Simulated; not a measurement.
# V_N in AlN: formation energy and charge states

An N vacancy (V_N) in AlN (F4̄3m), in a supercell of 54 atoms, by r²SCAN. Zero on the horizontal axis is the valence edge.

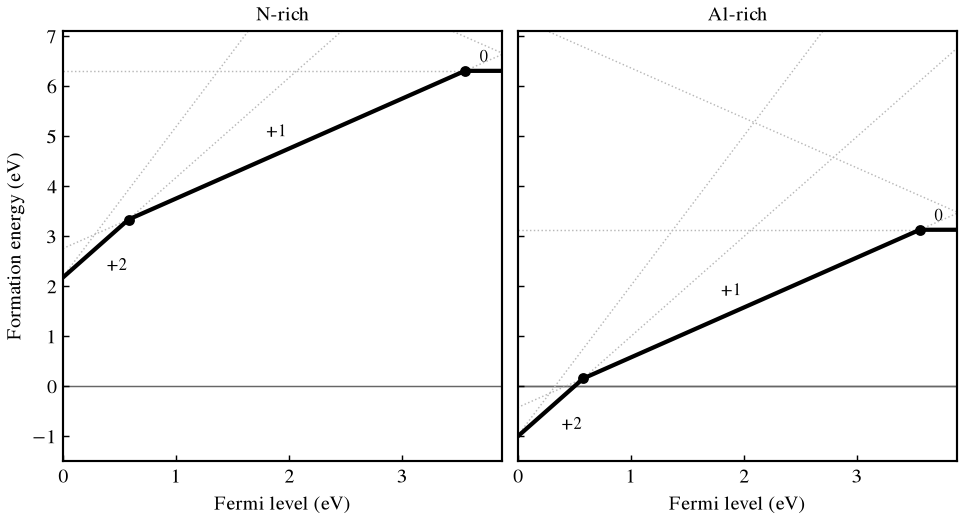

As the Fermi level rises through the gap, the lowest state goes +2 → +1 → 0. The transition levels are ε(+2/+1) = 0.58 eV and ε(+1/0) = 3.55 eV, counted from the valence edge. ε(+3/+2) lies less than 0.2 eV outside the gap, too little to rule it out inside. Going from N-rich to Al-rich conditions lowers all formation energies by 3.18 eV and leaves the transition levels where they are. Dotted lines continue the other charge states. Under Al-rich conditions the energy falls below zero for some positions of the Fermi level, where the crystal would take up the defect by itself. Compounds other than the host aren't considered in these limits. Charge states from +3 to −1 were run. Charged states carry corrections for the periodic images and the potential's zero, of up to 1.84 eV. The gap is 3.88 eV in r²SCAN, as a rule still less than the measured one. Whether AlN takes this structure at room conditions isn't tested here.

Unless a measurement is named, the values are calculated.

Measured cost of this study's runs, whether or not they are used above, all on 4 threads of Arm Neoverse V1, shared host:

| run | level | formula | atoms | charge | k-mesh | cutoff | runs | wall time |
| --- | --- | --- | --- | --- | --- | --- | --- | --- |
| SCF | r2SCAN | AlN | 2 | 0 | 11×11×11 | 500 eV | 1 | 1.3 s |
| SCF | r2SCAN | AlN | 54 | 0 | 1×1×1 | 500 eV | 1 | 5.8 s |
| relaxation of atoms | r2SCAN | Al27N26 | 53 | -1 to +3 | 1×1×1 | 500 eV | 3 | 49 to 75 s each |
| relaxation of atoms | r2SCAN, spin-polarised | Al27N26 | 53 | 0 to +2 | 1×1×1 | 500 eV | 2 | 2.2 min each |
| relaxation of atoms and bands | r2SCAN | AlN | 2 | 0 | 3×3×3 | 500 eV | 1 | 2.3 s |
| SCF, from a saved state | r2SCAN | Al27N26 | 53 | -1 to +3 | 2×2×2 | 500 eV | 3 | 44 to 45 s each |
| SCF, from a saved state | r2SCAN, spin-polarised | Al27N26 | 53 | 0 | 2×2×2 | 500 eV | 4 | 1.7 to 7.3 min each |
| SCF and fields at the nuclei, from a saved state | r2SCAN, spin-polarised | Al27N26 | 53 | 0 to +2 | 2×2×2 | 500 eV | 2 | 1.9 min each |
| SCF and bands | r2SCAN | AlN | 2 | 0 | 6×6×6 | 500 eV | 1 | 1.8 s |
| place-levels (post-processing) | r2SCAN | Al27N26 | 53 | 0 | – | – | 1 | 0.54 s |

Each time is that of one step. Some steps read the files of earlier runs, which need not all be listed here.
